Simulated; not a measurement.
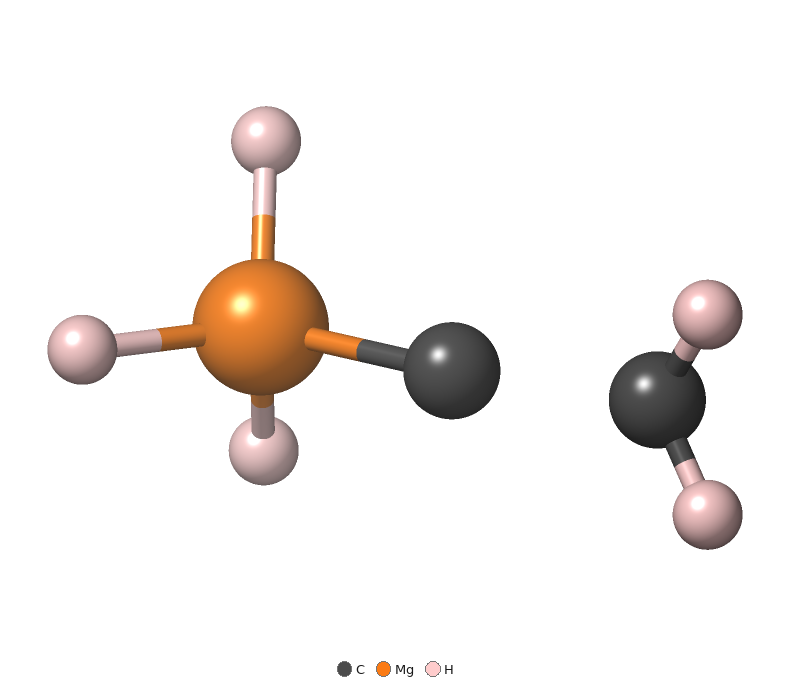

The structure as it stands in the input.

Input file:

```yaml
crystal:
  periodic: [false, false, false]
  atoms:
    - {symbol: C, position_ang: [-1.405661, 1.279902, -1.303850]}
    - {symbol: Mg, position_ang: [1.057825, -0.991111, 1.089505]}
    - {symbol: C, position_ang: [-0.087890, 0.144825, -0.329907]}
    - {symbol: H, position_ang: [-2.178392, 0.868890, -1.967404]}
    - {symbol: H, position_ang: [-1.203969, 2.319904, -1.593893]}
    - {symbol: H, position_ang: [1.608137, -0.010755, 2.391219]}
    - {symbol: H, position_ang: [2.449434, -1.724532, 0.393863]}
    - {symbol: H, position_ang: [0.126907, -2.255002, 1.792621]}
basis:
  gaussian: {orbitals: def2-SVPD}
total_charge: -1
hamiltonian: {xc: pbe, dispersion: d4}
relax: {f_tol: 0.03, max_steps: 250}
```

Command:

```sh
dft run in.yaml --threads 2 --pin off --events-out ev --progress --plain --max-ram 4352MiB
```

Result (its end):

```
866 factors; their error is unknown
mean field -7588.98701140 eV, -278.8901286688 hartree, gradient 1.6e-5 eV, S^2 0.000000; 1 other end points of the search recorded, 0 dependent functions left out
the calculation of the forces begins
reference -7588.98707905 eV, -278.8901311550 hartree; 15, 15 occupied and 86, 86 virtual orbitals, 866 factors
Total energy: -7589.14576099 eV, -278.8959626085 hartree
Atom 0 at    -1.121976     0.657525    -0.550874 Å, force     0.014824     0.017528     0.015836 eV/Å
Atom 1 at     1.409442    -0.520203     0.843401 Å, force     0.004458     0.004515     0.003397 eV/Å
Atom 2 at    -0.428139    -0.488930    -0.336868 Å, force    -0.015390    -0.003326    -0.015095 eV/Å
Atom 3 at    -2.062148     0.729363    -1.145757 Å, force     0.007682    -0.007134     0.001762 eV/Å
Atom 4 at    -0.779895     1.624493    -0.129371 Å, force    -0.009627    -0.008673    -0.006133 eV/Å
Atom 5 at     1.923369     1.074952     1.531915 Å, force     0.002980    -0.003904     0.000152 eV/Å
Atom 6 at     2.324403    -2.070023     1.085535 Å, force    -0.002444     0.004778     0.000723 eV/Å
Atom 7 at    -0.898665    -1.375056    -0.825827 Å, force    -0.002483    -0.003784    -0.000643 eV/Å
Dipole moment:    -0.924921     0.176852    -0.560558 e Å
```

Cost: the calculation behind this (8 atoms in its input) took 24 s of wall time on 2 threads of Intel Xeon 6975P-C. The host was shared, so the time is rough. The program was a development build.
